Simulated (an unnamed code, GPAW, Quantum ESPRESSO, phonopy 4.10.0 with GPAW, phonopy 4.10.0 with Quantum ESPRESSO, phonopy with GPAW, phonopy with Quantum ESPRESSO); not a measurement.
# SiCl3 (Pm-3m): converging finite-displacement phonons

Wanted: convergence of finite-displacement phonons of SiCl3 (Pm-3m).

Program: Quantum ESPRESSO 7.5. Level of theory: DFT LDA, scalar-relativistic, plane waves, JTH PAW pseudopotentials (first level). Results are calculated unless marked as measured.

The structure was built from a prototype and need not be the compound's stable phase.

### Step 1. Set-up

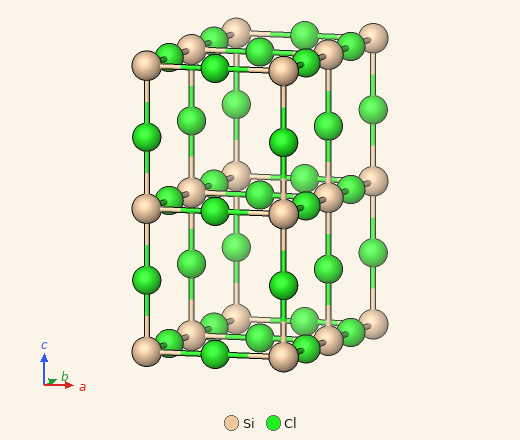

The starting structure, seen slightly off an axis (silicon light orange, chlorine green). 1×2×2 cells are drawn. Some periodic images of atoms are drawn too.

### Step 2. A first look

A cheap run with smearing and empty bands tells whether the crystal has a gap, which sets the smearing width and the k meshes later on.

This step: DFT LDA, scalar-relativistic, plane waves, PAW; PAW set soft_1 (unnamed code).

input.yaml

```yaml
crystal:
  lattice:
    - [4.78398, 0.0, 0.0]
    - [0.0, 4.78398, 0.0]
    - [0.0, 0.0, 4.78398]
  atoms:
    - { symbol: Si, position: [0.0, 0.0, 0.0] }
    - { symbol: Cl, position: [0.5, 0.0, 0.0] }
    - { symbol: Cl, position: [0.0, 0.0, 0.5] }
    - { symbol: Cl, position: [0.0, 0.5, 0.0] }
kpoints:
  mp_grid: { grid: [4, 4, 4] }
hamiltonian:
  xc: lda
  pseudopotentials: { kind: paw, paw: { folder: soft_1 }, xc_functional: pbe }
scf:
  occupations: { method: gaussian, width: 0.1 }
output:
  forces: true
  stress: true
  eigenvalues: true
```

Run with:

```
dft run input.yaml --threads 4 --pin off --max-ram 9216MiB --backend cpu --events-out ev --progress --plain --runs-dir out
```

Numbers of over 12 decimals in the logs are rounded to 6 here.

The log of the run:

```text
Engine: dft, aarch64-unknown-linux-gnu
Pseudopotentials: kind: paw
Pseudopotential: Si, paw, valence charge 4, recommended cutoff 420 eV (normal), soft_1/Si.paw
Pseudopotential: Cl, paw, valence charge 7, recommended cutoff 420 eV (normal), soft_1/Cl.paw
Functional definition: SPW92
  exchange = slater_x
  correlation = pw_c
Crystal: 4 atoms, lattice volume = 109.488 Å³
Basis set: ecut = 420 eV, 2103 PW (Γ)
Bands: 17, of which v1, the nominal top of the filled ones, is band 13 counted from 1 (12 counted from 0)
Symmetry: 48 space group operations
Space group: Pm-3m (ITA 221), of the structure as read, at distance tolerance 4.8e-5 Å
k-points: 10 of 64
Non-local potential: Si, projectors of the file, l = 0: 2, l = 1: 2, l = 2: 1
Non-local potential: Cl, projectors of the file, l = 0: 2, l = 1: 2, l = 2: 1
PAW form: soft (Blöchl's): semilocal exchange-correlation on the pseudo side does not see the compensation charge
[...]
E_smearing   = -0.006626  (= −TS)
  E_closure    = 0.000000  (closes the sum)
  Σ components = -3743.401044   (vs F -3743.401044, Δ=0.00e0)
--- Forces (eV/Å), atoms counted from 1 ---
  atom   1  Si    -0.00000000     0.00000000     0.00000000
  atom   2  Cl     0.00000000    -0.00000000    -0.00000000
  atom   3  Cl     0.00000000    -0.00000000    -0.00000000
  atom   4  Cl     0.00000000     0.00000000     0.00000000
  max |Σ_I F_I| component: 4.67e-30 eV/Å
--- Stress (GPa, compression-positive) ---
       -4.237159       0.000000       0.000000
        0.000000      -4.237159       0.000000
        0.000000      -0.000000      -4.237159
  P = ⅓ Tr σ = -4.2372 GPa (-42.372 kbar)
--- Band table (eV; the first three rows and the last of 10) ---
  k-point 0: bands = [... 9 lower, -0.3205, -0.2530, -0.2530, -0.2530, 6.7179, 7.6975, 7.6975, 7.6975]
  k-point 1: bands = [... 9 lower, -0.4237, -0.2739, -0.2739, 0.0729, 7.0656, 7.4453, 7.8095, 8.3543]
  k-point 2: bands = [... 9 lower, -0.5225, -0.2669, -0.2669, 1.3719, 4.6907, 7.9339, 8.7983, 8.9501]
  k-point 9: bands = [... 9 lower, 0.5678, 0.5678, 0.5678, 3.4121, 3.4121, 3.4121, 5.3210, 7.5937]
[key lines of the parts left out:]
SCF converged after 7 iterations
Free energy (F): -3743.401044 eV
Fermi energy:    1.784778 eV
```

It took 0.39 s on 4 threads of Arm Neoverse V2, shared host; peak memory 0.29 GiB; 1.1 s of CPU time.

Numbers from this step:

| Item | Value |
| --- | --- |
| pressure | -4.237 GPa |
| volume per atom | 27.37 Å³ |
| gap on the k-mesh | 0 eV |

No gap opens on this mesh, so smearing is kept; the start stands at -4.2 GPa.

### Step 3. The level's own cell, Quantum ESPRESSO LDA

A level has its own equilibrium cell, which is sought here; levels that aren't relaxed below take the first one's cell. Plane waves with JTH PAW potentials: the basis doesn't move with the atoms and converges with the cutoff.

This step: DFT LDA, scalar-relativistic, plane waves, JTH PAW pseudopotentials (Quantum ESPRESSO 7.5).

relax.py

```python
import os
import numpy as np
from ase.io import read, write
from ase.calculators.espresso import Espresso, EspressoProfile
from ase.constraints import FixSymmetry
from ase.optimize import BFGS
from ase.filters import FrechetCellFilter

def calculator(label):
    return Espresso(profile=EspressoProfile(command='mpirun -n 4 pw.x -nk 4', pseudo_dir=os.path.abspath('pseudo')), directory=label,
                    pseudopotentials={'Si': 'Si.upf', 'Cl': 'Cl.upf'}, kpts=(10, 10, 10),
                    input_data=dict(ecutwfc=54.0, ecutrho=270.0, occupations='smearing', smearing='fd', degauss=0.00735, conv_thr=1e-10,
                                    mixing_beta=0.7, electron_maxstep=200, tprnfor=True, tstress=True, disk_io='none'))

atoms = read('POSCAR')
atoms.set_constraint(FixSymmetry(atoms, symprec=1e-3))
atoms.calc = calculator('relax')
opt = BFGS(FrechetCellFilter(atoms), trajectory='relax.traj')
if not opt.run(fmax=0.002, steps=80):
    raise RuntimeError('relaxation not converged')
print('cell', atoms.cell.cellpar().round(4), 'volume per atom', round(atoms.get_volume() / len(atoms), 4))
```

POSCAR

```
Si Cl
 1.0000000000000000
     4.7839799999999997    0.0000000000000000    0.0000000000000000
     0.0000000000000000    4.7839799999999997    0.0000000000000000
     0.0000000000000000    0.0000000000000000    4.7839799999999997
 Si  Cl 
   1   3
Direct
  0.0000000000000000  0.0000000000000000  0.0000000000000000
  0.5000000000000000  0.0000000000000000  0.0000000000000000
  0.0000000000000000  0.0000000000000000  0.5000000000000000
  0.0000000000000000  0.5000000000000000  0.0000000000000000
```

Run with:

```
python relax.py
```

The log of the run:

```text
[clock times left out]
Step          Energy          fmax
BFGS:    0    -3738.300968        0.706332
BFGS:    1    -3738.321618        0.659403
BFGS:    2    -3738.447063        0.098272
BFGS:    3    -3738.449506        0.010482
BFGS:    4    -3738.449531        0.000136
cell [ 4.6249  4.6249  4.6249 90.     90.     90.    ] volume per atom 24.7316
```

Relaxation path:

| step | energy less that of the first step (eV) | volume (Å³) |
| --- | --- | --- |
| 1 | 0.0000 | 109.49 |
| 2 | -0.0206 | 108.66 |
| 3 | -0.1461 | 97.70 |
| 4 | -0.1485 | 99.06 |
| 5 | -0.1486 | 98.93 |

| conventional cell, symmetrised | before | after | change |
| --- | --- | --- | --- |
| a (Å) | 4.784 | 4.625 | -3.3 % |
| b (Å) | 4.784 | 4.625 | -3.3 % |
| c (Å) | 4.784 | 4.625 | -3.3 % |
| volume (Å³/atom) | 27.37 | 24.73 | -9.6 % |

Final coordinates:

```cif
data_structure
_symmetry_space_group_name_H-M 'P 1'
_symmetry_Int_Tables_number 1
_cell_length_a 4.6249
_cell_length_b 4.6249
_cell_length_c 4.6249
_cell_angle_alpha 90.000
_cell_angle_beta 90.000
_cell_angle_gamma 90.000
_cell_volume 98.93
loop_
_atom_site_label
_atom_site_type_symbol
_atom_site_fract_x
_atom_site_fract_y
_atom_site_fract_z
_atom_site_occupancy
Si1 Si 0.00000 0.00000 0.00000 1
Cl2 Cl 0.50000 0.00000 0.00000 1
Cl3 Cl 0.00000 0.00000 0.50000 1
Cl4 Cl 0.00000 0.50000 0.00000 1
```

Worked out from the results:

* volume per atom: 24.73 Å³

The cutoff is raised for this step, since the stress converges more slowly than the forces and a low one would shrink the cell.

### Step 4. Displaced cells, Quantum ESPRESSO LDA (own cell)

At the zone centre all cells move alike, so single atoms of the unit cell are moved, by 0.02 Å along the few directions that symmetry leaves unlike. A plane-wave run of another program serves as the yardstick of the series.

forces.py

```python
import os
import numpy as np
from ase.io import read, write
from ase.calculators.espresso import Espresso, EspressoProfile
from glob import glob

def calculator(label):
    return Espresso(profile=EspressoProfile(command='mpirun -n 4 pw.x -nk 4', pseudo_dir=os.path.abspath('pseudo')), directory=label,
                    pseudopotentials={'Si': 'Si.upf', 'Cl': 'Cl.upf'}, kpts=(10, 10, 10),
                    input_data=dict(ecutwfc=40.0, ecutrho=200.0, occupations='smearing', smearing='fd', degauss=0.00735, conv_thr=1e-10,
                                    mixing_beta=0.7, electron_maxstep=200, tprnfor=True, tstress=False, disk_io='none'))

forces = []
for name in sorted(glob('POSCAR-*')):
    atoms = read(name, format='vasp')
    atoms.calc = calculator(name.replace('POSCAR', 'disp'))
    forces.append(atoms.get_forces())
    print(name, 'energy', round(atoms.get_potential_energy(), 6), 'eV  largest force', round(float(abs(forces[-1]).max()), 5), 'eV/A', flush=True)
np.save('forces.npy', np.array(forces))
```

POSCAR

```
Si Cl
 1.0000000000000000
     4.6249203999999988    0.0000000000000000    0.0000000000000000
     0.0000000000000000    4.6249203999999988    0.0000000000000000
     0.0000000000000000    0.0000000000000000    4.6249203999999988
 Si  Cl 
   1   3
Direct
  0.0000000000000000  0.0000000000000000  0.0000000000000000
  0.5000000000000000  0.0000000000000000  0.0000000000000000
  0.0000000000000000  0.0000000000000000  0.5000000000000000
  0.0000000000000000  0.5000000000000000  0.0000000000000000
```

displace.py

```python
import phonopy
from phonopy.interface.calculator import read_crystal_structure, write_supercells_with_displacements

cell, info = read_crystal_structure('POSCAR', interface_mode='vasp')
ph = phonopy.Phonopy(cell, supercell_matrix=[1, 1, 1], primitive_matrix='P')
ph.generate_displacements(distance=0.02)
write_supercells_with_displacements('vasp', ph.supercell, ph.supercells_with_displacements)
ph.save('phonopy_disp.yaml')
print(len(ph.supercells_with_displacements), 'displaced supercells of', len(ph.supercell), 'atoms')
```

Run with:

```
python displace.py
python forces.py
```

The log of the run:

```text
POSCAR-001 energy -3738.441173 eV  largest force 0.07901 eV/A
POSCAR-002 energy -3738.439956 eV  largest force 0.0423 eV/A
```

The largest force components lie between 0.042 and 0.079 eV/Å. The forces are taken at 40 Ry, well under the cutoff of the relaxation, so they carry a larger basis error.

### Step 5. From forces to phonons, Quantum ESPRESSO LDA (own cell)

Forces over shifts give the constants, symmetry fills in the rest, and the drift of the forces is removed so that the acoustic modes vanish at Γ.

phonons.py

```python
import numpy as np
import phonopy

ph = phonopy.load('phonopy_disp.yaml', produce_fc=False, is_nac=False)
f = np.load('forces.npy')
ph.forces = f - f.mean(axis=1, keepdims=True)
ph.produce_force_constants()
ph.symmetrize_force_constants()
ph.run_qpoints([[0, 0, 0]])
print('THz', np.round(ph.qpoints.frequencies[0], 3))
ph.set_irreps([0, 0, 0], degeneracy_tolerance=0.05)
ph.show_irreps()
```

Run with:

```
python phonons.py
```

The log of the run:

```text
THz [-6.629 -6.629 -6.629  0.     0.     0.     2.738  2.738  2.738  6.332
  6.332  6.332]

-------------------------------
  Irreducible representations
-------------------------------
q-point: [0. 0. 0.]
Point group: m-3m
Point group at q-point: m-3m

Original rotation matrices:

     1         2         3         4         5         6
 --------  --------  --------  --------  --------  --------
  1  0  0  -1  0  0   0 -1  0   0  1  0  -1  0  0   1  0  0
  0  1  0   0 -1  0   1  0  0  -1  0  0   0 -1  0   0  1  0
  0  0  1   0  0 -1   0  0  1   0  0 -1   0  0  1   0  0 -1

     7         8         9        10        11        12
 --------  --------  --------  --------  --------  --------
  0  1  0   0 -1  0   1  0  0  -1  0  0   0 -1  0   0  1  0
 -1  0  0   1  0  0   0 -1  0   0  1  0  -1  0  0   1  0  0
  0  0  1   0  0 -1   0  0 -1   0  0  1   0  0 -1   0  0  1

    13        14        15        16        17        18
 --------  --------  --------  --------  --------  --------
 -1  0  0   1  0  0   0  1  0   0 -1  0   0  0  1   0  0 -1
  0  1  0   0 -1  0   1  0  0  -1  0  0   1  0  0  -1  0  0
  0  0 -1   0  0  1   0  0 -1   0  0  1   0  1  0   0 -1  0

    19        20        21        22        23        24
 --------  --------  --------  --------  --------  --------
  0  0  1   0  0 -1   0  0  1   0  0 -1   0  0  1   0  0 -1
  0 -1  0   0  1  0  -1  0  0   1  0  0   0  1  0   0 -1  0
  1  0  0  -1  0  0   0 -1  0   0  1  0  -1  0  0   1  0  0

    25        26        27        28        29        30
 --------  --------  --------  --------  --------  --------
  0  0 -1   0  0  1   0  0 -1   0  0  1   0  0 -1   0  0  1
  1  0  0  -1  0  0   0 -1  0   0  1  0  -1  0  0   1  0  0
  0 -1  0   0  1  0  -1  0  0   1  0  0   0  1  0   0 -1  0

    31        32        33        34        35        36
 --------  --------  --------  --------  --------  --------
  0  0 -1   0  0  1   0  1  0   0 -1  0   1  0  0  -1  0  0
[...]
37        38        39        40        41        42
 --------  --------  --------  --------  --------  --------
[...]
43        44        45        46        47        48
 --------  --------  --------  --------  --------  --------
[...]
Transformation matrix:

 1.000  0.000  0.000
 0.000  1.000  0.000
 0.000  0.000  1.000

Rotation matrices after transformation matrix:

     E         i        C4        S4       C4^2       sgh
 --------  --------  --------  --------  --------  --------
[...]
C4        S4       C4^2       sgh       C2        sgd
 --------  --------  --------  --------  --------  --------
[...]
C4^2       sgh       C2        sgd       C3        S6
 --------  --------  --------  --------  --------  --------
[...]
C2        sgd       C3        S6        C4        S4
 --------  --------  --------  --------  --------  --------
[...]
C3        S6        C2        sgd       C3        S6
 --------  --------  --------  --------  --------  --------
[...]
C4        S4        C3        S6        C4        S4
 --------  --------  --------  --------  --------  --------
[...]
0  1  0   0 -1  0   0  0  1   0  0 -1   0  0  1   0  0 -1
  1  0  0  -1  0  0   1  0  0  -1  0  0   0 -1  0   0  1  0

    C3        S6        C2        sgd       C3        S6
 --------  --------  --------  --------  --------  --------
  0 -1  0   0  1  0  -1  0  0   1  0  0   0 -1  0   0  1  0
  0  0  1   0  0 -1   0  0  1   0  0 -1   0  0 -1   0  0  1
 -1  0  0   1  0  0   0  1  0   0 -1  0   1  0  0  -1  0  0

    C2        sgd       C3        S6        C4        S4
 --------  --------  --------  --------  --------  --------
 -1  0  0   1  0  0   0  1  0   0 -1  0   1  0  0  -1  0  0
  0  0 -1   0  0  1   0  0 -1   0  0  1   0  0 -1   0  0  1
  0 -1  0   0  1  0  -1  0  0   1  0  0   0  1  0   0 -1  0

Character table:

  1 (  -6.629): T1u
    ( 3,   0.0) ( 3, 180.0) ( 1,   0.0) ( 1, 180.0) ( 1, 180.0) ( 1,   0.0)
    ( 1,   0.0) ( 1, 180.0) ( 1, 180.0) ( 1,   0.0) ( 1, 180.0) ( 1,   0.0)
    ( 1, 180.0) ( 1,   0.0) ( 1, 180.0) ( 1,   0.0) ( 0,   0.0) ( 0,   0.0)
    ( 1, 180.0) ( 1,   0.0) ( 0,   0.0) ( 0,   0.0) ( 1,   0.0) ( 1, 180.0)
    ( 0,   0.0) ( 0,   0.0) ( 1, 180.0) ( 1,   0.0) ( 0,   0.0) ( 0,   0.0)
    ( 1,   0.0) ( 1, 180.0) ( 0,   0.0) ( 0,   0.0) ( 1,   0.0) ( 1, 180.0)
    ( 0,   0.0) ( 0,   0.0) ( 1, 180.0) ( 1,   0.0) ( 0,   0.0) ( 0,   0.0)
    ( 1, 180.0) ( 1,   0.0) ( 0,   0.0) ( 0,   0.0) ( 1,   0.0) ( 1, 180.0)

  4 (  -0.000): T1u
    ( 3,   0.0) ( 3, 180.0) ( 1,   0.0) ( 1, 180.0) ( 1, 180.0) ( 1,   0.0)
    ( 1,   0.0) ( 1, 180.0) ( 1, 180.0) ( 1,   0.0) ( 1, 180.0) ( 1,   0.0)
    ( 1, 180.0) ( 1,   0.0) ( 1, 180.0) ( 1,   0.0) ( 0,   0.0) ( 0,   0.0)
    ( 1, 180.0) ( 1,   0.0) ( 0,   0.0) ( 0,   0.0) ( 1,   0.0) ( 1, 180.0)
    ( 0,   0.0) ( 0,   0.0) ( 1, 180.0) ( 1,   0.0) ( 0,   0.0) ( 0,   0.0)
    ( 1,   0.0) ( 1, 180.0) ( 0,   0.0) ( 0,   0.0) ( 1,   0.0) ( 1, 180.0)
    ( 0,   0.0) ( 0,   0.0) ( 1, 180.0) ( 1,   0.0) ( 0,   0.0) ( 0,   0.0)
    ( 1, 180.0) ( 1,   0.0) ( 0,   0.0) ( 0,   0.0) ( 1,   0.0) ( 1, 180.0)

  7 (   2.738): T2u
[...]
10 (   6.332): T1u
    ( 3,   0.0) ( 3, 180.0) ( 1,   0.0) ( 1, 180.0) ( 1, 180.0) ( 1,   0.0)
    ( 1,   0.0) ( 1, 180.0) ( 1, 180.0) ( 1,   0.0) ( 1, 180.0) ( 1,   0.0)
    ( 1, 180.0) ( 1,   0.0) ( 1, 180.0) ( 1,   0.0) ( 0,   0.0) ( 0,   0.0)
    ( 1, 180.0) ( 1,   0.0) ( 0,   0.0) ( 0,   0.0) ( 1,   0.0) ( 1, 180.0)
    ( 0,   0.0) ( 0,   0.0) ( 1, 180.0) ( 1,   0.0) ( 0,   0.0) ( 0,   0.0)
    ( 1,   0.0) ( 1, 180.0) ( 0,   0.0) ( 0,   0.0) ( 1,   0.0) ( 1, 180.0)
    ( 0,   0.0) ( 0,   0.0) ( 1, 180.0) ( 1,   0.0) ( 0,   0.0) ( 0,   0.0)
    ( 1, 180.0) ( 1,   0.0) ( 0,   0.0) ( 0,   0.0) ( 1,   0.0) ( 1, 180.0)
```

Numbers from this step:

| Item | Value |
| --- | --- |
| highest optical zone-centre mode (no LO-TO term) | 211.2 cm⁻¹ |
| lowest optical zone-centre mode | -221.1 cm⁻¹ |

No LO-TO term; unit eigenvectors of the mass-weighted matrix. The modes at Γ (shares of kinetic energy by element, %) (negative means imaginary):

| mode | frequency (cm⁻¹) | symmetry | Si % | Cl % |
| --- | --- | --- | --- | --- |
| 1 | -221.1 | T1u | 79 | 21 |
| 2 | -221.1 | T1u | 79 | 21 |
| 3 | -221.1 | T1u | 79 | 21 |
| 4 | 0.0 | T1u | 21 | 79 |
| 5 | 0.0 | T1u | 21 | 79 |
| 6 | 0.0 | T1u | 21 | 79 |
| 7 | 91.3 | T2u | 0 | 100 |
| 8 | 91.3 | T2u | 0 | 100 |
| 9 | 91.3 | T2u | 0 | 100 |
| 10 | 211.2 | T1u | 0 | 100 |
| 11 | 211.2 | T1u | 0 | 100 |
| 12 | 211.2 | T1u | 0 | 100 |

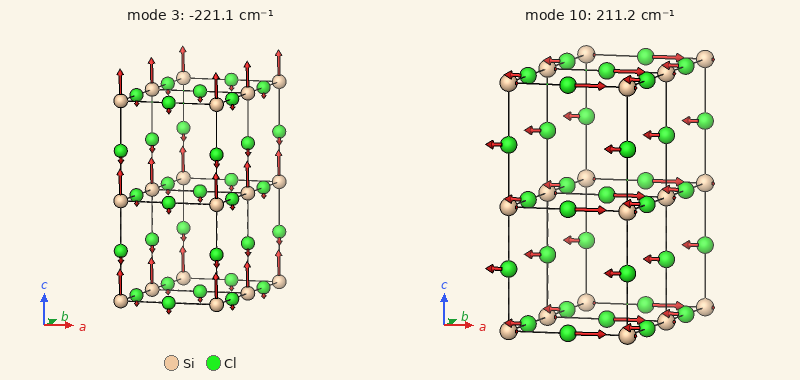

Displacement patterns of modes 3 and 10 at Γ; arrows are exaggerated. 1×2×2 cells are drawn. Some periodic images of atoms are drawn too.

The lowest optical mode at Γ is imaginary, 221i cm⁻¹.

### Step 6. Forces on displaced atoms, cutoff 800 eV

The cutoff sets the plane-wave basis or, with atomic orbitals, the real-space grid on which the energy ripples as atoms move; second derivatives magnify both errors, so it is scanned. Plane waves don't move with the atoms and converge with the cutoff; the PAW setups add fixed atomic parts.

This step: DFT LDA, scalar-relativistic, plane waves, GPAW PAW setups (GPAW 26.7.0).

forces.py

```python
import os
import numpy as np
from ase.io import read, write
from gpaw import GPAW, PW, FermiDirac
from glob import glob
from ase.parallel import parprint, world

def calculator(label):
    return GPAW(mode=PW(800), xc='LDA', kpts={'size': (10, 10, 10), 'gamma': True}, occupations=FermiDirac(0.1),
                convergence={'forces': 1e-4, 'density': 1e-7}, maxiter=200, txt=label + '.txt')

forces = []
for name in sorted(glob('POSCAR-*')):
    atoms = read(name, format='vasp')
    atoms.calc = calculator(name.replace('POSCAR', 'disp'))
    forces.append(atoms.get_forces())
    parprint(name, 'energy', round(atoms.get_potential_energy(), 6), 'eV  largest force', round(float(abs(forces[-1]).max()), 5), 'eV/A', flush=True)
if world.rank == 0:
    np.save('forces.npy', np.array(forces))
```

POSCAR is that of step 4.

displace.py is that of step 4.

Run with:

```
python displace.py
mpirun -n 4 gpaw python forces.py
```

The log of the run:

```text
POSCAR-001 energy -15.384968 eV  largest force 0.07478 eV/A
POSCAR-002 energy -15.383756 eV  largest force 0.04721 eV/A
```

The largest force components lie between 0.047 and 0.075 eV/Å.

### Step 7. From forces to phonons, cutoff 800 eV

phonons.py is that of step 5.

Run with:

```
python phonons.py
```

The log of the run:

```text
THz [-6.429 -6.429 -6.429 -0.    -0.     0.     2.704  2.704  2.704  6.44
  6.44   6.44 ]

-------------------------------
  Irreducible representations
-------------------------------
q-point: [0. 0. 0.]
Point group: m-3m
Point group at q-point: m-3m

Original rotation matrices:

     1         2         3         4         5         6
 --------  --------  --------  --------  --------  --------
  1  0  0  -1  0  0   0 -1  0   0  1  0  -1  0  0   1  0  0
  0  1  0   0 -1  0   1  0  0  -1  0  0   0 -1  0   0  1  0
  0  0  1   0  0 -1   0  0  1   0  0 -1   0  0  1   0  0 -1

     7         8         9        10        11        12
 --------  --------  --------  --------  --------  --------
[...]
13        14        15        16        17        18
 --------  --------  --------  --------  --------  --------
[...]
37        38        39        40        41        42
[...]
43        44        45        46        47        48
[...]
Transformation matrix:

 1.000  0.000  0.000
 0.000  1.000  0.000
 0.000  0.000  1.000

[...]
C4^2       sgh       C2        sgd       C3        S6
[...]
C2        sgd       C3        S6        C4        S4
[...]
C3        S6        C2        sgd       C3        S6
[...]
C4        S4        C3        S6        C4        S4
[...]
C3        S6        C2        sgd       C3        S6
 --------  --------  --------  --------  --------  --------
[...]
C2        sgd       C3        S6        C4        S4
 --------  --------  --------  --------  --------  --------
[...]
0  0 -1   0  0  1   0  0 -1   0  0  1   0  0 -1   0  0  1
  0 -1  0   0  1  0  -1  0  0   1  0  0   0  1  0   0 -1  0

Character table:

  1 (  -6.429): T1u
    ( 3,   0.0) ( 3, 180.0) ( 1,   0.0) ( 1, 180.0) ( 1, 180.0) ( 1,   0.0)
    ( 1,   0.0) ( 1, 180.0) ( 1, 180.0) ( 1,   0.0) ( 1, 180.0) ( 1,   0.0)
    ( 1, 180.0) ( 1,   0.0) ( 1, 180.0) ( 1,   0.0) ( 0,   0.0) ( 0,   0.0)
[...]
4 (  -0.000): T1u
[...]
7 (   2.704): T2u
[...]
10 (   6.440): T1u
[...]
( 0,   0.0) ( 0,   0.0) ( 1, 180.0) ( 1,   0.0) ( 0,   0.0) ( 0,   0.0)
    ( 1, 180.0) ( 1,   0.0) ( 0,   0.0) ( 0,   0.0) ( 1,   0.0) ( 1, 180.0)
```

The highest optical mode goes from 211 cm⁻¹ in the first run to 215 cm⁻¹ in the same cell.

(Part 1 of 2 ends here.)

[Host names and launcher messages were left out of these logs when they were recorded.]

[Logs are printed without paths, hosts, clocks, repeated set-up lines and the standing remarks that a program may print on its own settings, such as how far it seeks lower states.]

[Hosts, paths, dates, database ids (printed as entryN), source tags and the programs' standing remarks are cut or masked in the printed files.]
